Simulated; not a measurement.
```sh
dft run in.yaml --threads 2 --pin off --events-out ev --progress --plain --max-ram 4352MiB
```

```yaml
crystal:
  periodic: [false, false, false]
  atoms:
    - {symbol: B, position_ang: [-0.221138, -0.803290, 0.292152]}
    - {symbol: Zn, position_ang: [0.299392, 1.086391, -0.395383]}
    - {symbol: H, position_ang: [-1.255113, -1.024705, 0.859609]}
    - {symbol: H, position_ang: [0.487502, -1.761911, 0.154362]}
    - {symbol: H, position_ang: [0.689357, 2.503515, -0.910731]}
basis:
  gaussian: {orbitals: def2-TZVPP}
hamiltonian: {xc: {name: B3LYP}, dispersion: d4}
```

Describe the molecule in this file.

Formula BH3Zn. As SMILES it reads `[BH2][ZnH]`. Among its groups: B–H bond. The point group is C2v. All atoms lie on one plane. Coordination: 1 B trigonal planar; 1 Zn linear.

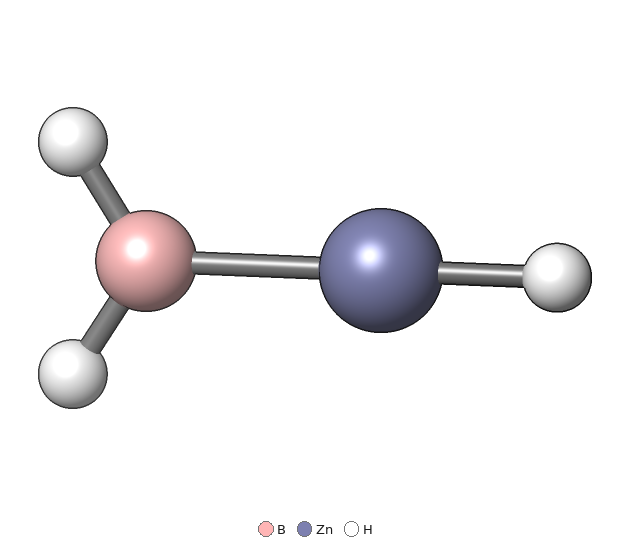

Timing: the B3LYP-D4/def2-TZVPP run behind this (5 atoms in its input) took 2.7 s (wall time) on 2 threads of Arm Neoverse N1. The host was shared with other jobs. The program was a development build.
